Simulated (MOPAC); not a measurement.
**C₂H₅Si₂: geometry relaxation (part 1 of 2)**

C₂H₅Si₂, multiplicity 2, SMILES [SiH2]C#C[SiH3], computed with MNDO, unrestricted (MOPAC 23.2.5).

The atoms were displaced at random from an optimised geometry.

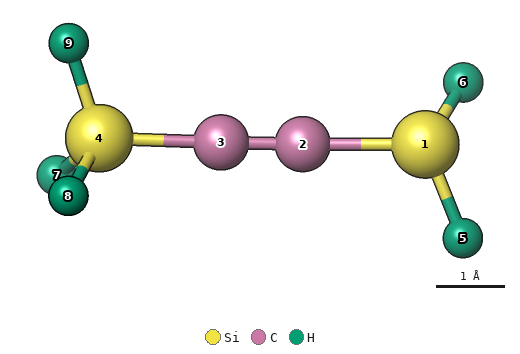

The starting structure (ball-and-stick view, seen at a tilt; atoms are numbered from 1 in the order of the input). Bond lengths as drawn: C–C 1.21 Å, C–Si 1.81 Å and H–Si 1.48 to 1.51 Å.

Input (c2h5si2.mop):
```
MNDO MULLIK CYCLES=300 GRADIENTS EF GNORM=0.01 DISP UHF CHARGE=0 THREADS=1 AUX(PRECISION=6)
C2H5Si2, MNDO

Si    -0.088364     2.370838    -1.307945
C     -0.026485     0.789650    -0.426558
C      0.115473    -0.256491     0.165339
Si     0.322294    -1.805836     1.071065
H     -0.416975     2.190817    -2.755615
H     -0.971994     3.348528    -0.642171
H     -0.978724    -2.563991     1.085280
H      1.346776    -2.666718     0.388765
H      0.753993    -1.529159     2.469890
```

Run as:
```bash
mopac c2h5si2.mop
```

What the program printed:
```
MOPAC v23.2.5
MNDO CALCULATION RESULTS

 *  MNDO       - The MNDO Hamiltonian to be used
 *  UHF        - UNRESTRICTED HARTREE-FOCK CALCULATION
 *
 *
 *
 *                 CHARGE ON SYSTEM = 0
 *
 *
 *
 *  EF         - USE EF ROUTINE FOR MINIMUM SEARCH
 *  THREADS=1  - MULTI-THREADING NOT USED
 *  CYCLES=    - DO A MAXIMUM OF 300 STEPS
 *  GNORM      - EXIT WHEN GRADIENT NORM DROPS BELOW 0.010
 *  AUX        - OUTPUT AUXILIARY INFORMATION
 *  GRADIENTS  - ALL GRADIENTS TO BE PRINTED
 *  DISP       - PRINT DISPERSION AND HYDROGEN BOND ENERGIES
 *  MULLIK     - THE MULLIKEN ANALYSIS TO BE PERFORMED
MNDO MULLIK CYCLES=300 GRADIENTS EF GNORM=0.01 DISP UHF CHARGE=0 THREADS=1 AUX(PRECISION=6)
 C2H5Si2, MNDO

   ATOM   CHEMICAL          X               Y               Z
  NUMBER   SYMBOL      (ANGSTROMS)     (ANGSTROMS)     (ANGSTROMS)

     1      Si         -0.08836400  *   2.37083800  *  -1.30794500  *
     2       C         -0.02648500  *   0.78965000  *  -0.42655800  *
     3       C          0.11547300  *  -0.25649100  *   0.16533900  *
     4      Si          0.32229400  *  -1.80583600  *   1.07106500  *
     5       H         -0.41697500  *   2.19081700  *  -2.75561500  *
     6       H         -0.97199400  *   3.34852800  *  -0.64217100  *
     7       H         -0.97872400  *  -2.56399100  *   1.08528000  *
     8       H          1.34677600  *  -2.66671800  *   0.38876500  *
     9       H          0.75399300  *  -1.52915900  *   2.46989000  *

          CARTESIAN COORDINATES

    NO.       ATOM           X           Y           Z

     1        Si         -0.0884      2.3708     -1.3079
     2         C         -0.0265      0.7897     -0.4266
     3         C          0.1155     -0.2565      0.1653
     4        Si          0.3223     -1.8058      1.0711
     5         H         -0.4170      2.1908     -2.7556
     6         H         -0.9720      3.3485     -0.6422
     7         H         -0.9787     -2.5640      1.0853
     8         H          1.3468     -2.6667      0.3888
     9         H          0.7540     -1.5292      2.4699

           Empirical Formula: C2 H5 Si2  =     9 atoms

      MOLECULAR POINT GROUP   :   Cs

          UHF CALCULATION, NO. OF ALPHA ELECTRONS =   11
                           NO. OF BETA  ELECTRONS =   10

          Geometry optimization using EF

          DIAGONAL MATRIX USED AS START HESSIAN
```

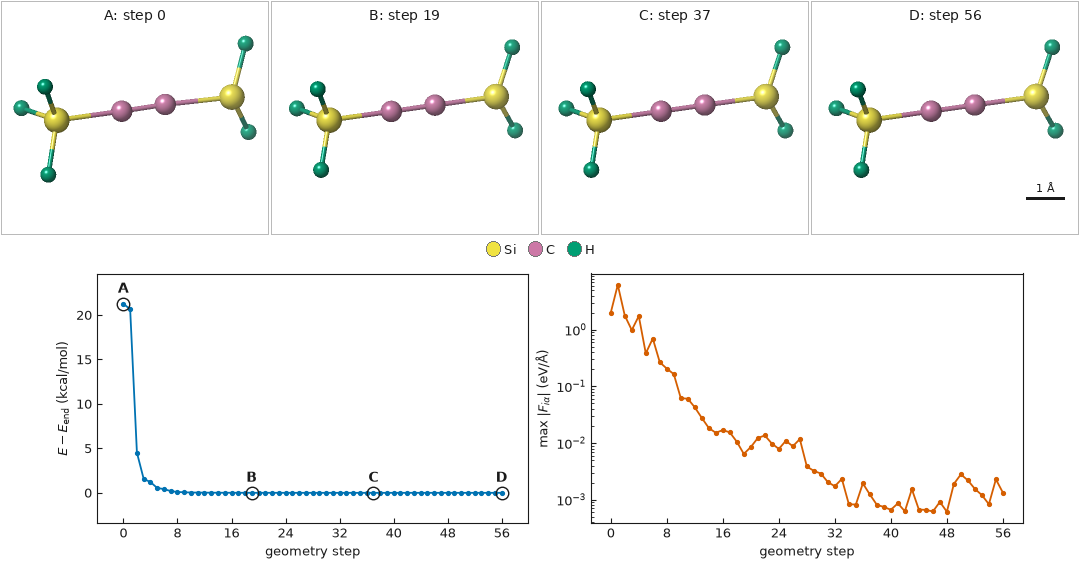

Frames of the relaxation (ball-and-stick view, seen at a tilt) above the curves, on which the letters mark them (steps are counted from 0).

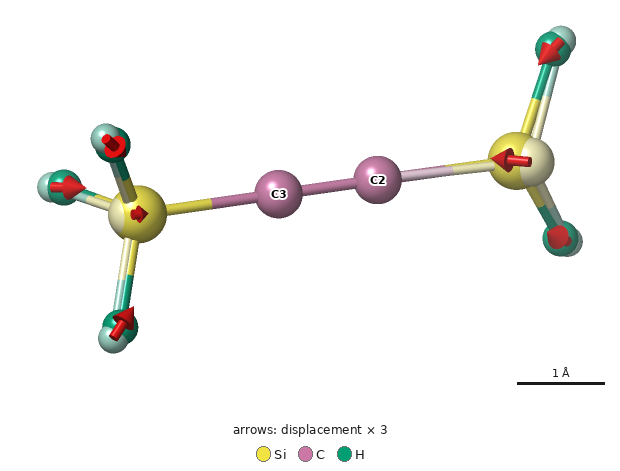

Start (faint) and end (solid) with the displacements as red arrows, magnified 3 times (ball-and-stick view, seen at a tilt). The two geometries are laid on each other by the best rigid fit. The energy falls by 21.3 kcal/mol in 56 geometry steps. Largest force component: 2 eV/Å at the start, 0.0013 eV/Å at the end. Si1 moves most after the best rigid fit: 0.17 Å. Largest moves by element: Si 0.17 Å, H 0.16 Å, C 0.02 Å. Among the contacts that change: Si4–H7 1.506 → 1.380 Å, Si1–H5 1.495 → 1.373 Å, Si4–H8 1.502 → 1.380 Å, Si1–C2 1.811 → 1.697 Å. Among the angles that change: C2–Si1–H5 111.9° → 116.6°, Si1–C2–C3 175.2° → 179.2°, H5–Si1–H6 112.6° → 115.8°. (Atoms are counted from 1 in the order of the input.)

```
 CYCLE:     1 TIME:   0.000 TIME LEFT:  2.00D  GRAD.:   136.486 HEAT:  66.45322
 CYCLE:     2 TIME:   0.008 TIME LEFT:  2.00D  GRAD.:   248.705 HEAT:  65.82985
 CYCLE:     3 TIME:   0.000 TIME LEFT:  2.00D  GRAD.:    90.107 HEAT:  49.70132
 CYCLE:     4 TIME:   0.008 TIME LEFT:  2.00D  GRAD.:    39.312 HEAT:  46.75068
 CYCLE:     5 TIME:   0.000 TIME LEFT:  2.00D  GRAD.:    60.412 HEAT:  46.39388
 CYCLE:     6 TIME:   0.000 TIME LEFT:  2.00D  GRAD.:    18.749 HEAT:  45.73437
 CYCLE:     7 TIME:   0.008 TIME LEFT:  2.00D  GRAD.:    25.553 HEAT:  45.60170
 CYCLE:     8 TIME:   0.000 TIME LEFT:  2.00D  GRAD.:    11.944 HEAT:  45.38218
 CYCLE:     9 TIME:   0.000 TIME LEFT:  2.00D  GRAD.:     9.618 HEAT:  45.27647
 CYCLE:    10 TIME:   0.000 TIME LEFT:  2.00D  GRAD.:     6.124 HEAT:  45.24425
 CYCLE:    11 TIME:   0.000 TIME LEFT:  2.00D  GRAD.:     2.994 HEAT:  45.21815
 CYCLE:    12 TIME:   0.008 TIME LEFT:  2.00D  GRAD.:     2.337 HEAT:  45.20939
 CYCLE:    13 TIME:   0.000 TIME LEFT:  2.00D  GRAD.:     1.791 HEAT:  45.20312
 CYCLE:    14 TIME:   0.000 TIME LEFT:  2.00D  GRAD.:     1.305 HEAT:  45.19841
 CYCLE:    15 TIME:   0.000 TIME LEFT:  2.00D  GRAD.:     1.190 HEAT:  45.19452
 CYCLE:    16 TIME:   0.000 TIME LEFT:  2.00D  GRAD.:     0.917 HEAT:  45.19093
 CYCLE:    17 TIME:   0.008 TIME LEFT:  2.00D  GRAD.:     0.716 HEAT:  45.18944
 CYCLE:    18 TIME:   0.000 TIME LEFT:  2.00D  GRAD.:     0.686 HEAT:  45.18805
 CYCLE:    19 TIME:   0.000 TIME LEFT:  2.00D  GRAD.:     0.501 HEAT:  45.18728
 CYCLE:    20 TIME:   0.000 TIME LEFT:  2.00D  GRAD.:     0.355 HEAT:  45.18688
 CYCLE:    21 TIME:   0.000 TIME LEFT:  2.00D  GRAD.:     0.315 HEAT:  45.18664
 CYCLE:    22 TIME:   0.008 TIME LEFT:  2.00D  GRAD.:     0.413 HEAT:  45.18632
 CYCLE:    23 TIME:   0.000 TIME LEFT:  2.00D  GRAD.:     0.513 HEAT:  45.18594
 CYCLE:    24 TIME:   0.000 TIME LEFT:  2.00D  GRAD.:     0.557 HEAT:  45.18526
 CYCLE:    25 TIME:   0.000 TIME LEFT:  2.00D  GRAD.:     0.461 HEAT:  45.18487
 CYCLE:    26 TIME:   0.000 TIME LEFT:  2.00D  GRAD.:     0.725 HEAT:  45.18420
 CYCLE:    27 TIME:   0.008 TIME LEFT:  2.00D  GRAD.:     0.422 HEAT:  45.18383
 CYCLE:    28 TIME:   0.000 TIME LEFT:  2.00D  GRAD.:     0.414 HEAT:  45.18407
 CYCLE:    29 TIME:   0.000 TIME LEFT:  2.00D  GRAD.:     0.178 HEAT:  45.18356
 CYCLE:    30 TIME:   0.000 TIME LEFT:  2.00D  GRAD.:     0.172 HEAT:  45.18345
 CYCLE:    31 TIME:   0.008 TIME LEFT:  2.00D  GRAD.:     0.143 HEAT:  45.18337
 CYCLE:    32 TIME:   0.000 TIME LEFT:  2.00D  GRAD.:     0.117 HEAT:  45.18331
 CYCLE:    33 TIME:   0.000 TIME LEFT:  2.00D  GRAD.:     0.088 HEAT:  45.18329
 CYCLE:    34 TIME:   0.000 TIME LEFT:  2.00D  GRAD.:     0.084 HEAT:  45.18328
 CYCLE:    35 TIME:   0.000 TIME LEFT:  2.00D  GRAD.:     0.046 HEAT:  45.18327
 CYCLE:    36 TIME:   0.000 TIME LEFT:  2.00D  GRAD.:     0.043 HEAT:  45.18327
 CYCLE:    37 TIME:   0.008 TIME LEFT:  2.00D  GRAD.:     0.094 HEAT:  45.18327
 CYCLE:    38 TIME:   0.000 TIME LEFT:  2.00D  GRAD.:     0.060 HEAT:  45.18326
 CYCLE:    39 TIME:   0.000 TIME LEFT:  2.00D  GRAD.:     0.048 HEAT:  45.18325
 CYCLE:    40 TIME:   0.000 TIME LEFT:  2.00D  GRAD.:     0.044 HEAT:  45.18324
 CYCLE:    41 TIME:   0.000 TIME LEFT:  2.00D  GRAD.:     0.043 HEAT:  45.18324
 CYCLE:    42 TIME:   0.008 TIME LEFT:  2.00D  GRAD.:     0.046 HEAT:  45.18324
 CYCLE:    43 TIME:   0.000 TIME LEFT:  2.00D  GRAD.:     0.039 HEAT:  45.18323
 CYCLE:    44 TIME:   0.000 TIME LEFT:  2.00D  GRAD.:     0.073 HEAT:  45.18324
 CYCLE:    45 TIME:   0.000 TIME LEFT:  2.00D  GRAD.:     0.033 HEAT:  45.18322
 CYCLE:    46 TIME:   0.000 TIME LEFT:  2.00D  GRAD.:     0.031 HEAT:  45.18322
 CYCLE:    47 TIME:   0.000 TIME LEFT:  2.00D  GRAD.:     0.032 HEAT:  45.18322
 CYCLE:    48 TIME:   0.008 TIME LEFT:  2.00D  GRAD.:     0.045 HEAT:  45.18322
 CYCLE:    49 TIME:   0.000 TIME LEFT:  2.00D  GRAD.:     0.036 HEAT:  45.18322
 CYCLE:    50 TIME:   0.000 TIME LEFT:  2.00D  GRAD.:     0.088 HEAT:  45.18326
 CYCLE:    51 TIME:   0.000 TIME LEFT:  2.00D  GRAD.:     0.114 HEAT:  45.18327
 CYCLE:    52 TIME:   0.000 TIME LEFT:  2.00D  GRAD.:     0.119 HEAT:  45.18329
 CYCLE:    53 TIME:   0.008 TIME LEFT:  2.00D  GRAD.:     0.067 HEAT:  45.18325
 CYCLE:    54 TIME:   0.000 TIME LEFT:  2.00D  GRAD.:     0.060 HEAT:  45.18324
 CYCLE:    55 TIME:   0.000 TIME LEFT:  2.00D  GRAD.:     0.049 HEAT:  45.18323
 CYCLE:    56 TIME:   0.000 TIME LEFT:  2.00D  GRAD.:     0.119 HEAT:  45.18325
 CYCLE:    57 TIME:   0.000 TIME LEFT:  2.00D  GRAD.:     0.057 HEAT:  45.18323

 HEAT OF FORMATION IS ESSENTIALLY STATIONARY

 -------------------------------------------------------------------------------
 MNDO MULLIK CYCLES=300 GRADIENTS EF GNORM=0.01 DISP UHF CHARGE=0 THREADS=1 AUX(PRECISION=6)
 C2H5Si2, MNDO

     GEOMETRY OPTIMISED USING EIGENVECTOR FOLLOWING (EF).
     SCF FIELD WAS ACHIEVED

                              MNDO CALCULATION

          FINAL HEAT OF FORMATION =         45.18323 KCAL/MOL =     189.04662 KJ/MOL

          TOTAL ENERGY            =     -11524.97789 KCAL/MOL = ELECTRONIC ENERGY + CORE-CORE REPULSION
          ENERGY OF ATOMS         =      11570.16112 KCAL/MOL
                              SUM =         45.18323 KCAL/MOL
          DISPERSION ENERGY       =          0.00000 KCAL/MOL
                              SUM =         45.18323 KCAL/MOL = FINAL HEAT OF FORMATION

          TOTAL ENERGY            =       -499.77034 EV
          ELECTRONIC ENERGY       =      -1491.82154 EV
          CORE-CORE REPULSION     =        992.05120 EV
          COSMO AREA              =        148.21 SQUARE ANGSTROMS
          COSMO VOLUME            =        138.89 CUBIC ANGSTROMS

          GRADIENT NORM           =          0.05738          =       0.01913 PER ATOM
          IONIZATION POTENTIAL    =          7.158965 EV
          ALPHA SOMO LUMO (EV)    =         -7.159  1.299
          BETA  SOMO LUMO (EV)    =        -10.708  0.248
          NO. OF ALPHA ELECTRONS  =         11
          NO. OF BETA  ELECTRONS  =         10
          MOLECULAR WEIGHT        =         85.2325         POINT GROUP:  Cs

          MOLECULAR DIMENSIONS (Angstroms)

            Atom       Atom       Distance
            H     9    H     5     6.25034
            H     6    H     8     4.25235
           Si     1    H     7     2.18337

          SCF CALCULATIONS        =         60

          WALL-CLOCK TIME         =      0.109 SECONDS
          COMPUTATION TIME        =      0.094 SECONDS

       FINAL  POINT  AND  DERIVATIVES

   PARAMETER     ATOM    TYPE            VALUE        GRADIENT
      1          1 Si    CARTESIAN X    -0.141788      0.001843  KCAL/ANGSTROM
      2          1 Si    CARTESIAN Y     2.261358     -0.030706  KCAL/ANGSTROM
      3          1 Si    CARTESIAN Z    -1.264436      0.000379  KCAL/ANGSTROM
      4          2  C    CARTESIAN X     0.008175     -0.009827  KCAL/ANGSTROM
      5          2  C    CARTESIAN Y     0.793414     -0.014591  KCAL/ANGSTROM
      6          2  C    CARTESIAN Z    -0.427319     -0.001135  KCAL/ANGSTROM
      7          3  C    CARTESIAN X     0.131439      0.017686  KCAL/ANGSTROM
      8          3  C    CARTESIAN Y    -0.253049      0.020268  KCAL/ANGSTROM
      9          3  C    CARTESIAN Z     0.173243     -0.001065  KCAL/ANGSTROM
     10          4 Si    CARTESIAN X     0.307869      0.004114  KCAL/ANGSTROM
     11          4 Si    CARTESIAN Y    -1.739068      0.020247  KCAL/ANGSTROM
     12          4 Si    CARTESIAN Z     1.026527      0.013669  KCAL/ANGSTROM
     13          5  H    CARTESIAN X    -0.303227     -0.011954  KCAL/ANGSTROM
     14          5  H    CARTESIAN Y     2.178639     -0.002563  KCAL/ANGSTROM
     15          5  H    CARTESIAN Z    -2.625443     -0.003209  KCAL/ANGSTROM
     16          6  H    CARTESIAN X    -0.850226      0.008579  KCAL/ANGSTROM
     17          6  H    CARTESIAN Y     3.256660      0.000245  KCAL/ANGSTROM
     18          6  H    CARTESIAN Z    -0.637778     -0.008939  KCAL/ANGSTROM
     19          7  H    CARTESIAN X    -0.892003     -0.005368  KCAL/ANGSTROM
     20          7  H    CARTESIAN Y    -2.420082     -0.004144  KCAL/ANGSTROM
     21          7  H    CARTESIAN Z     1.054403     -0.004724  KCAL/ANGSTROM
     22          8  H    CARTESIAN X     1.252239      0.003978  KCAL/ANGSTROM
     23          8  H    CARTESIAN Y    -2.534744      0.014019  KCAL/ANGSTROM
     24          8  H    CARTESIAN Z     0.410888      0.001838  KCAL/ANGSTROM
     25          9  H    CARTESIAN X     0.709682     -0.009052  KCAL/ANGSTROM
     26          9  H    CARTESIAN Y    -1.500402     -0.002774  KCAL/ANGSTROM
     27          9  H    CARTESIAN Z     2.324854      0.003186  KCAL/ANGSTROM

   ATOM   CHEMICAL          X               Y               Z
  NUMBER   SYMBOL      (ANGSTROMS)     (ANGSTROMS)     (ANGSTROMS)

     1      Si         -0.14178777  *   2.26135761  *  -1.26443592  *
     2       C          0.00817497  *   0.79341441  *  -0.42731937  *
     3       C          0.13143940  *  -0.25304888  *   0.17324312  *
     4      Si          0.30786948  *  -1.73906836  *   1.02652684  *
     5       H         -0.30322724  *   2.17863854  *  -2.62544291  *
     6       H         -0.85022611  *   3.25665956  *  -0.63777783  *
     7       H         -0.89200316  *  -2.42008171  *   1.05440271  *
     8       H          1.25223913  *  -2.53474384  *   0.41088835  *
     9       H          0.70968233  *  -1.50040248  *   2.32485361  *

                             CARTESIAN COORDINATES
```

Hardware used: one thread of Arm Neoverse V1. The host was shared with other jobs.
